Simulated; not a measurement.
## Density-of-states calculation, with input and output: Ti2Mn2Fe3Cu3Ni6 (part 1 of 4)

Ti2Mn2Fe3Cu3Ni6 (P1, 16 atoms in the cell), computed with DFT PBE, scalar-relativistic, plane waves, PAW, spin-polarised.

The structure was built on a prototype by a generator; it need not be a known phase. It belongs to a series of runs on one base structure; here: elements placed on the fcc lattice with unlike neighbours, relaxed. Figures and captions count atoms from 1; the log counts them from 0 in places.

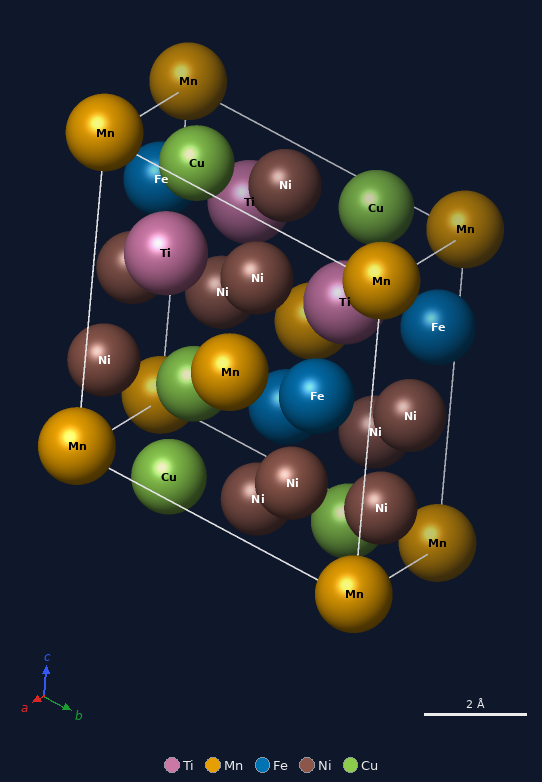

*The structure as given in the input (spheres-only view of the cell of the calculation, set on other vectors, seen slightly off an axis). An atom can appear more than once, as a periodic image.*

**Input**
```yaml
crystal:
  lattice:
    - [-3.629558, 3.68352, -3.563445]
    - [3.628158, 3.67762, 3.558945]
    - [3.638013, -3.679019, -3.567401]
  atoms:
    - { symbol: Ti, position: [0.7526983926, 0.9951652298, 0.2510515517], spin: -0.19 }
    - { symbol: Ti, position: [0.2580864858, 0.5046518217, 0.2573827492], spin: -0.15 }
    - { symbol: Mn, position: [0.5014068368, 0.0137243171, 0.5145753326], spin: -3.22 }
    - { symbol: Mn, position: [0.000202368, 0.9918211379, 0.982459435], spin: -3.22 }
    - { symbol: Fe, position: [0.2604315073, 0.2551837938, 0.5166681705], spin: 2.21 }
    - { symbol: Fe, position: [0.4952561962, 0.7455587766, 0.7419471344], spin: 1.95 }
    - { symbol: Fe, position: [0.0009866471, 0.7626696431, 0.2574284354], spin: 1.95 }
    - { symbol: Ni, position: [0.2499580859, 0.9966322777, 0.7470627569] }
    - { symbol: Ni, position: [0.0031338401, 0.2475472326, 0.7509418576], spin: -0.29 }
    - { symbol: Ni, position: [0.0006378621, 0.5016492089, 0.4961695091], spin: 0.27 }
    - { symbol: Ni, position: [0.5009672002, 0.2497178183, 0.2523154254], spin: -0.28 }
    - { symbol: Ni, position: [0.7540198528, 0.7472486229, 0.4990249041] }
    - { symbol: Ni, position: [0.5000299734, 0.4981235083, 0.9976507197], spin: 0.2 }
    - { symbol: Cu, position: [0.7546137708, 0.502308664, 0.7509070473] }
    - { symbol: Cu, position: [0.7460180308, 0.2580683877, 0.0033019253] }
    - { symbol: Cu, position: [0.2452930586, 0.7439496275, 0.988372193] }
basis:
  ecutwfc: 420
kpoints:
  mp_grid: { grid: [5, 5, 5] }
hamiltonian:
  xc: pbe
scf:
  occupations: { method: gaussian, width: 0.1 }
  lower_state_search: "off"
  n_extra_bands: 14
output:
  forces: true
  stress: true
  eigenvalues: true
  populations: true
  dos:
    method: { smearing: { sigma: 0.1, scheme: gaussian } }
    projected: true
    de: 0.02
  write_density: true
  write_potential: true
  elf: true
  volumetric_format: npy
magnetization:
  spin_polarized: true
```

Machine: 4 threads of Intel Xeon @ 2.50GHz (Skylake/Cascade Lake), 189 GiB of memory available, shared host.

Run as:
```bash
dft run input.yaml --threads 4 --pin off --max-ram 9216MiB --backend cpu --events-out ev --progress --plain --runs-dir out
```

**What the program printed**
```
Warning: the band count 148 (scf.n_extra_bands) hosts the net moment |M| = 0.7700 μB (N_el = 267) but caps the reachable moment at 2·n_bands − N_el = 29.0000 μB, below the 169 bands that the automatic rule leaves for it — a moment growing past the seed, or the majority channel's smearing tail, pins there with fewer empty majority states than that count leaves; raise or omit scf.n_extra_bands unless the cap is intended
scf.n_extra_bands = 14 over 134 filled bands (N_el = 267.0): the run solves 148 bands
Engine: dft, x86_64-unknown-linux-gnu
Pseudopotentials: kind: paw
Pseudopotential: Ti, paw, valence charge 12, recommended cutoff 420 eV (normal), Ti.paw
Pseudopotential: Mn, paw, valence charge 15, recommended cutoff 420 eV (normal), Mn.paw
Pseudopotential: Fe, paw, valence charge 16, recommended cutoff 420 eV (normal), Fe.paw
Pseudopotential: Ni, paw, valence charge 18, recommended cutoff 420 eV (normal), Ni.paw
Pseudopotential: Cu, paw, valence charge 19, recommended cutoff 420 eV (normal), Cu.paw
Functional definition: PBE
  parameter kappa = 0.804
  parameter beta = 0.06672455060314922
  exchange = pbe_x(kappa = kappa, mu = beta*pi^2/3)
  correlation = pbe_c(beta = beta)
Crystal: 16 atoms, lattice volume = 190.705 Å³
Basis set: ecut = 420 eV, 3725 PW (Γ), exchange–correlation on 90×90×90 points (8 copies of the dense FFT grid, shifted against one another)
Bands: 148, of which v1, the nominal top of the filled ones, is band 134 counted from 1 (133 counted from 0)
Symmetry: 1 space group operations
Space group: P1 (ITA 1), of the structure as read, at distance tolerance 5.8e-5 Å
Magnetic group: BNS 1.1 (UNI 1), of the structure as read, at distance tolerance 5.8e-5 Å
k-points: 63 of 125 (time reversal used)
Non-local potential: Ti, projectors of the file, l = 0: 3, l = 1: 2, l = 2: 3, l = 3: 1
Non-local potential: Mn, projectors of the file, l = 0: 3, l = 1: 2, l = 2: 3, l = 3: 1
Non-local potential: Fe, projectors of the file, l = 0: 3, l = 1: 2, l = 2: 3, l = 3: 1
Non-local potential: Ni, projectors of the file, l = 0: 3, l = 1: 2, l = 2: 3, l = 3: 1
Non-local potential: Cu, projectors of the file, l = 0: 3, l = 1: 2, l = 2: 3, l = 3: 1
PAW form: soft (Blöchl's): semilocal exchange-correlation on the pseudo side does not see the compensation charge
PAW one-centre angular grid: Ti, 590 points (default); XC on 64 Gauss nodes
PAW one-centre angular grid: Mn, 590 points (default); XC on 64 Gauss nodes
PAW one-centre angular grid: Fe, 590 points (default); XC on 64 Gauss nodes
PAW one-centre angular grid: Ni, 590 points (default); XC on 64 Gauss nodes
PAW one-centre angular grid: Cu, 590 points (default); XC on 64 Gauss nodes
Initial density: superposition of atomic densities (chi_scale 0.1, normalization cell)
Starting moments: Σ|m| = 13.93 μB on 11 of 16 sites
Initial wavefunctions: pseudopotential atomic-orbital guess
Functional: x = pbe(κ = 0.804, μ = 0.2195149727645171), c = pbe(β = 0.06672455060314922)
```

Timing: the PBE single point behind this (16 atoms in its input) took 14 min of wall time on 4 threads of Intel Xeon at 2.5 GHz (Skylake/Cascade Lake). The machine was shared with other jobs. The program was a development build.
